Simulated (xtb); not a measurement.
**Frequency calculation of CH3ClGeO**

- system: CH3ClGeO
- method: GFN1-xTB (xtb 6.7.1)

The geometry was optimised with GFN1-xTB.

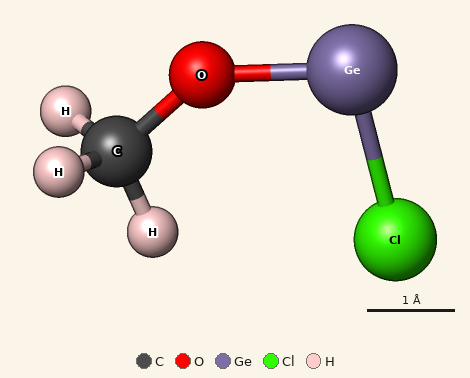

Figure 1. The structure (ball-and-stick view, seen at a tilt). Sticks mark near contacts. Bond lengths as drawn: Cl–Ge 2.20 Å, C–H 1.10 Å, C–O 1.41 Å and Ge–O 1.74 Å.

Results in brief

```tsv
quantity	value
outcome	converged
electrons treated	24
total energy	−14.394550 hartree
dispersion energy	−0.002265 hartree
basis functions	34
HOMO	−11.08 eV
LUMO	−7.60 eV
zero-point energy	0.041721 hartree
dipole moment	1.53 D
wavenumbers, lowest and highest	46 and 3006 cm⁻¹
hardware	1 thread of Intel Xeon @ 2.50GHz (Skylake/Cascade Lake), 64 GiB of memory available, shared host
peak memory	0.071 GiB
```

Input (mol.xyz)
```
7

C      0.477448     0.732338     0.017892
O      0.504632    -0.532380     0.635031
Ge    -0.407506    -2.017105     0.606651
Cl    -1.951936    -1.493059    -0.871611
H      0.377879     1.513147     0.779901
H     -0.354257     0.829639    -0.689528
H      1.414940     0.899320    -0.523836
```

File input.inp
```
$chrg 0
$spin 0
$hess
   sccacc=0.005
$end
```

Command:
```bash
xtb mol.xyz --hess --gfn 1 -I input.inp | tee xtb.out
```

The program's output
```
* xtb version 6.7.1
   ID    Z sym.   atoms
    1    6 C      1
    2    8 O      2
    3   32 Ge     3
    4   17 Cl     4
    5    1 H      5-7

           -------------------------------------------------
          |                Calculation Setup                |
           -------------------------------------------------

          program call               : xtb mol.xyz --hess --gfn 1 -I input.inp
          coordinate file            : mol.xyz
          omp threads                :                     1

           -------------------------------------------------
          |                 G F N 1 - x T B                 |
           -------------------------------------------------

      * Hamiltonian:
        H0-scaling (s, p, d)           1.850000    2.250000    2.000000
        zeta-weighting                 0.000000
      * Dispersion:
        s8                             2.400000
        a1                             0.630000
        a2                             5.000000
        s9                             0.000000
      * Repulsion:
        kExp                           1.500000
        rExp                           1.000000
      * Coulomb:
        alpha                          2.000000
        third order                    atomic
        anisotropic                    false
      * Halogen bond correction:
        rad-scale                      1.300000
        damping                        0.440000

          ...................................................
          :                      SETUP                      :
          :.................................................:
          :  # basis functions                  34          :
          :  # atomic orbitals                  32          :
          :  # shells                           16          :
          :  # electrons                        24          :
          :  # halogen bonds                     1          :
          :  max. iterations                   250          :
          :  Hamiltonian                  GFN1-xTB          :
          :  restarted?                      false          :
          :  GBSA solvation                  false          :
          :  PC potential                    false          :
          :  electronic temp.          300.0000000     K    :
          :  accuracy                    1.0000000          :
          :  -> integral cutoff          0.2500000E+02      :
          :  -> integral neglect         0.1000000E-07      :
          :  -> SCF convergence          0.1000000E-05 Eh   :
          :  -> wf. convergence          0.2000000E-04 e    :
          :  Broyden damping             0.4000000          :
          :  net charge                          0          :
          :  unpaired electrons                  0          :
          ...................................................

 iter      E             dE          RMSdq      gap      omega  full diag
   1    -14.4229197 -0.144229E+02  0.636E+00    3.84       0.0  T
   2    -14.4543152 -0.313956E-01  0.372E+00    3.58       1.0  T
   3    -14.4447546  0.956065E-02  0.135E+00    3.49       1.0  T
   4    -14.4558753 -0.111208E-01  0.591E-01    3.43       1.0  T
   5    -14.4582671 -0.239180E-02  0.102E-01    3.47       1.0  T
   6    -14.4583078 -0.407018E-04  0.250E-02    3.47       1.5  T
   7    -14.4583099 -0.202364E-05  0.275E-03    3.48      13.8  T
   8    -14.4583099 -0.242397E-07  0.145E-03    3.48      26.1  T
   9    -14.4583099 -0.685258E-08  0.325E-04    3.48     116.4  T
  10    -14.4583099 -0.109207E-09  0.104E-04    3.48     365.2  T
  11    -14.4583099 -0.114458E-09  0.992E-06    3.48    3808.3  T

   *** convergence criteria satisfied after 11 iterations ***

         #    Occupation            Energy/Eh            Energy/eV
      -------------------------------------------------------------
         1        2.0000           -0.8773600             -23.8742
       ...           ...                  ...                  ...
         6        2.0000           -0.5518052             -15.0154
         7        2.0000           -0.5129828             -13.9590
         8        2.0000           -0.4641699             -12.6307
         9        2.0000           -0.4590956             -12.4926
        10        2.0000           -0.4485798             -12.2065
        11        2.0000           -0.4459355             -12.1345
        12        2.0000           -0.4070052             -11.0752 (HOMO)
        13                         -0.2792045              -7.5975 (LUMO)
        14                         -0.1662294              -4.5233
        15                         -0.1350708              -3.6755
        16                         -0.1142823              -3.1098
        17                         -0.1132465              -3.0816
       ...                                ...                  ...
        32                          0.4648775              12.6500
      -------------------------------------------------------------
                  HL-Gap            0.1278007 Eh            3.4776 eV
             Fermi-level           -0.3431048 Eh           -9.3364 eV

 SCC (total)                   0 d,  0 h,  0 min,  0.009 sec
 SCC setup                      ...        0 min,  0.000 sec (  1.021%)
 Dispersion                     ...        0 min,  0.000 sec (  0.354%)
 classical contributions        ...        0 min,  0.000 sec (  0.191%)
 integral evaluation            ...        0 min,  0.002 sec ( 23.760%)
 iterations                     ...        0 min,  0.003 sec ( 30.643%)
 molecular gradient             ...        0 min,  0.004 sec ( 42.206%)
 printout                       ...        0 min,  0.000 sec (  1.710%)

         :::::::::::::::::::::::::::::::::::::::::::::::::::::
         ::                     SUMMARY                     ::
         :::::::::::::::::::::::::::::::::::::::::::::::::::::
         :: total energy             -14.394550169564 Eh    ::
         :: gradient norm              0.000017070796 Eh/a0 ::
         :: HOMO-LUMO gap              3.477633994722 eV    ::
         ::.................................................::
         :: SCC energy               -14.458309904833 Eh    ::
         :: -> electrostatic           0.048119429389 Eh    ::
         :: repulsion energy           0.066024603088 Eh    ::
         :: dispersion energy         -0.002264867819 Eh    ::
         :: halogen bond corr.         0.000000000000 Eh    ::
         :: add. restraining           0.000000000000 Eh    ::
         :: total charge               0.000000000000 e     ::
         :::::::::::::::::::::::::::::::::::::::::::::::::::::

           -------------------------------------------------
          |                Numerical Hessian                |
           -------------------------------------------------
step length          :   0.00500
SCC accuracy         :   0.00500
Hessian scale factor :   1.00000
frozen atoms in %    :   0.00000    0
RMS gradient         :   0.00002
estimated CPU  time      0.01 min

writing file <hessian>.

 projected vibrational frequencies (cm⁻¹)
eigval :       -0.00    -0.00    -0.00     0.00     0.00     0.00
eigval :       45.72   132.63   168.55   282.07   327.13   485.01
eigval :     1126.87  1178.71  1182.74  1442.88  1477.99  1478.57
eigval :     2977.98  3000.20  3006.12
           -------------------------------------------------
          |                Property Printout                |
           -------------------------------------------------

    * Orbital Energies and Occupations

         #    Occupation            Energy/Eh            Energy/eV
      -------------------------------------------------------------
         1        2.0000           -0.8773600             -23.8742
         2        2.0000           -0.7447035             -20.2644
         3        2.0000           -0.6415537             -17.4576
         4        2.0000           -0.5806645             -15.8007
         5        2.0000           -0.5550749             -15.1044
         6        2.0000           -0.5518051             -15.0154
         7        2.0000           -0.5129828             -13.9590
         8        2.0000           -0.4641699             -12.6307
         9        2.0000           -0.4590956             -12.4926
        10        2.0000           -0.4485798             -12.2065
        11        2.0000           -0.4459354             -12.1345
        12        2.0000           -0.4070053             -11.0752 (HOMO)
        13                         -0.2792046              -7.5975 (LUMO)
        14                         -0.1662295              -4.5233
        15                         -0.1350709              -3.6755
        16                         -0.1142824              -3.1098
        17                         -0.1132465              -3.0816
        18                         -0.0804258              -2.1885
        19                         -0.0673814              -1.8335
        20                         -0.0393326              -1.0703
        21                         -0.0303296              -0.8253
        22                         -0.0150214              -0.4088
        23                         -0.0075401              -0.2052
       ...                                ...                  ...
        32                          0.4648775              12.6500
      -------------------------------------------------------------
                  HL-Gap            0.1278007 Eh            3.4776 eV
             Fermi-level           -0.3431049 Eh           -9.3364 eV

  Mulliken/CM5 charges         n(s)   n(p)   n(d)
     1C     0.17755  0.05960   0.973  2.850  0.000
     2O    -0.49493 -0.58224   1.691  4.804  0.000
     3Ge    0.50676  0.52389   1.727  1.461  0.306
     4Cl   -0.22812 -0.21702   1.944  5.287 -0.002
     5H     0.01378  0.07243   0.986  0.000  0.000
     6H     0.01117  0.07091   0.989  0.000  0.000
     7H     0.01378  0.07243   0.986  0.000  0.000

Wiberg/Mayer (AO) data.
largest (>0.10) Wiberg bond orders for each atom

 ---------------------------------------------------------------------------
     #   Z sym  total        # sym  WBO       # sym  WBO       # sym  WBO
 ---------------------------------------------------------------------------
     1   6 C    3.926 --     6 H    0.985     5 H    0.983     7 H    0.983
                             2 O    0.946
     2   8 O    2.191 --     3 Ge   1.169     1 C    0.946
     3  32 Ge   2.456 --     4 Cl   1.242     2 O    1.169
     4  17 Cl   1.296 --     3 Ge   1.242
     5   1 H    1.018 --     1 C    0.983
     6   1 H    1.018 --     1 C    0.985
     7   1 H    1.018 --     1 C    0.983
 ---------------------------------------------------------------------------

Topologies differ in total number of bonds
Writing topology from bond orders to xtbtopo.mol

 dipole moment from electron density (au)
     X       Y       Z
   0.4782   0.2525   0.2623  total (Debye):    1.528

           -------------------------------------------------
          |               Frequency Printout                |
           -------------------------------------------------
 projected vibrational frequencies (cm⁻¹)
eigval :       -0.00    -0.00    -0.00     0.00     0.00     0.00
eigval :       45.72   132.63   168.55   282.07   327.13   485.01
eigval :     1126.87  1178.71  1182.74  1442.88  1477.99  1478.57
eigval :     2977.98  3000.20  3006.12
 reduced masses (amu)
   1: 59.80   2: 36.13   3: 31.21   4: 45.99   5: 52.87   6: 17.07   7:  1.60   8: 22.95
   9: 17.86  10: 23.67  11: 48.06  12: 27.85  13: 14.04  14:  3.80  15:  3.94  16:  2.39
  17:  1.45  18:  1.48  19:  1.27  20:  1.92  21:  1.99
 IR intensities (km·mol⁻¹)
   1:  0.00   2:  0.20   3:  0.06   4:  0.05   5:  0.21   6:  0.42   7:  0.10   8:  8.56
   9: 29.44  10: 13.96  11:176.80  12:128.08  13:110.37  14:  2.86  15:  6.16  16:  0.23
  17:  8.45  18:  6.60  19: 70.77  20: 41.09  21: 44.33
 Raman intensities (Ä⁴*amu⁻¹)
Molecule has the following symmetry elements: (sigma)
It seems to be the Cs point group
   1:  0.00   2:  0.00   3:  0.00   4:  0.00   5:  0.00   6:  0.00   7:  0.00   8:  0.00
   9:  0.00  10:  0.00  11:  0.00  12:  0.00  13:  0.00  14:  0.00  15:  0.00  16:  0.00
  17:  0.00  18:  0.00  19:  0.00  20:  0.00  21:  0.00
 output can be read by thermo (or use thermo option).
 writing <g98.out> molden fake output.
 recommended (thermochemical) frequency scaling factor: 1.0
           -------------------------------------------------
          |             Thermodynamic Functions             |
           -------------------------------------------------

cs  symmetry found (for desy threshold:  0.10E+00) used in thermo

          ...................................................
          :                      SETUP                      :
          :.................................................:
          :  # frequencies                          15      :
          :  # imaginary freq.                       0      :
          :  linear?                             false      :
          :  only rotor calc.                    false      :
          :  symmetry                               cs      :
          :  rotational number                       1      :
          :  scaling factor                  1.0000000      :
          :  rotor cutoff                   50.0000000 cm⁻¹ :
          :  imag. cutoff                  -20.0000000 cm⁻¹ :
          :.................................................:

    mode    ω/cm⁻¹     T·S(HO)/kcal·mol⁻¹    T·S(FR)/kcal·mol⁻¹   T·S(vib)
   ------------------------------------------------------------------------
       1     45.72    -1.48912 ( 41.14%)    -1.08249 ( 58.86%)    -1.24978
       2    132.63    -0.86690 ( 98.02%)    -0.76736 (  1.98%)    -0.86493
       3    168.55    -0.73094 ( 99.23%)    -0.69639 (  0.77%)    -0.73067
       4    282.07    -0.45351 ( 99.90%)    -0.54392 (  0.10%)    -0.45360
   ------------------------------------------------------------------------

   temp. (K)  partition function   enthalpy   heat capacity  entropy
                                   cal/mol     cal/K/mol   cal/K/mol   J/K/mol
 298.15  VIB   36.5                 2052.658     10.733     13.223
         ROT  0.173E+06              888.752      2.981     26.945
         INT  0.630E+07             2941.410     13.714     40.167
         TR   0.159E+28             1481.254      4.968     40.684
         TOT                        4422.6643    18.6824    80.8508   338.2798

       T/K    H(0)-H(T)+PV         H(T)/Eh          T*S/Eh         G(T)/Eh
   ------------------------------------------------------------------------
    298.15    0.704796E-02    0.487685E-01    0.384148E-01    0.103536E-01
   ------------------------------------------------------------------------

         :::::::::::::::::::::::::::::::::::::::::::::::::::::
         ::                  THERMODYNAMIC                  ::
         :::::::::::::::::::::::::::::::::::::::::::::::::::::
         :: total free energy         -14.384196537425 Eh   ::
         ::.................................................::
         :: total energy              -14.394550169565 Eh   ::
         :: zero point energy           0.041720503104 Eh   ::
         :: G(RRHO) w/o ZPVE           -0.031366870965 Eh   ::
         :: G(RRHO) contrib.            0.010353632140 Eh   ::
         :::::::::::::::::::::::::::::::::::::::::::::::::::::

           -------------------------------------------------
          | TOTAL ENERGY              -14.394550169565 Eh   |
          | TOTAL ENTHALPY            -14.345781702242 Eh   |
          | TOTAL FREE ENERGY         -14.384196537425 Eh   |
          | GRADIENT NORM               0.000017094485 Eh/α |
          | HOMO-LUMO GAP               3.477634100143 eV   |
           -------------------------------------------------

------------------------------------------------------------------------
------------------------------------------------------------------------
 total:
 *  cpu-time:     0 d,  0 h,  0 min,  0.408 sec
 * ratio c/w:     1.000 speedup
 SCF:
 *  cpu-time:     0 d,  0 h,  0 min,  0.009 sec
 * ratio c/w:     1.000 speedup
 analytical hessian:
 *  cpu-time:     0 d,  0 h,  0 min,  0.390 sec
 * ratio c/w:     1.000 speedup
```

File vibspectrum
```
$vibrational spectrum
#  mode     symmetry     wave number   IR intensity    selection rules
#                         cm**(-1)      (km*mol⁻¹)        IR
     1                      -0.00         0.00000          -
     2                      -0.00         0.00000          -
     3                      -0.00         0.00000          -
     4                       0.00         0.00000          -
     5                       0.00         0.00000          -
     6                       0.00         0.00000          -
     7        a             45.72         0.10210         YES
     8        a            132.63         8.55695         YES
     9        a            168.55        29.43964         YES
    10        a            282.07        13.96068         YES
    11        a            327.13       176.79561         YES
    12        a            485.01       128.07659         YES
    13        a           1126.87       110.36949         YES
    14        a           1178.71         2.85801         YES
    15        a           1182.74         6.16414         YES
    16        a           1442.88         0.22957         YES
    17        a           1477.99         8.44827         YES
    18        a           1478.57         6.60409         YES
    19        a           2977.98        70.76898         YES
    20        a           3000.20        41.08919         YES
    21        a           3006.12        44.32986         YES
$end
```

Standard error
```
normal termination of xtb
```

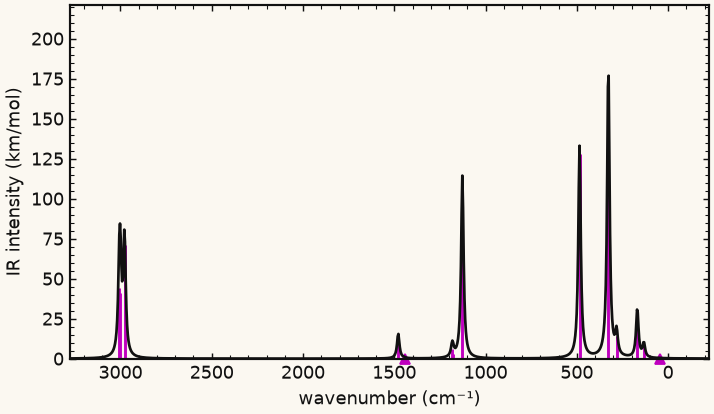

Figure 2. Harmonic infrared spectrum, unscaled: sticks (degenerate modes added up, dark ones marked on the axis) with a Lorentzian envelope of 16 cm⁻¹ full width, scaled to the tallest stick. 15 modes from 46 to 3006 cm⁻¹, none imaginary. The strongest line is at 327 cm⁻¹ (177 km/mol). All modes, in cm⁻¹ (km/mol): 46 (0.1), 133 (8.6), 169 (29), 282 (14.0), 327 (177), 485 (128), 1127 (110), 1179 (2.9), 1183 (6.2), 1443 (0.2), 1478 (8.4), 1479 (6.6), 2978 (71), 3000 (41), 3006 (44).

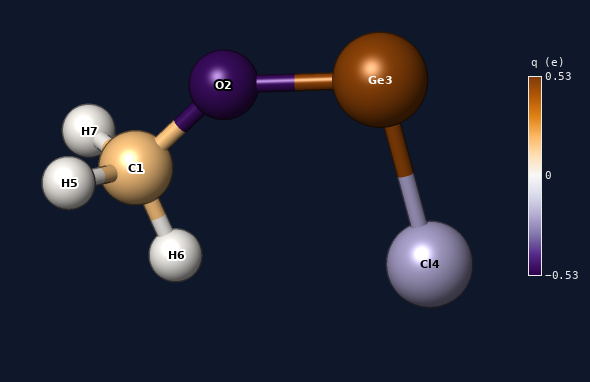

Figure 3. Mulliken charges, as the colour of each atom (ball-and-stick view, seen at a tilt; atoms are numbered from 1 in the order of the input). By element: C +0.18, O −0.49, Ge +0.51, Cl −0.23 and H +0.01 e.
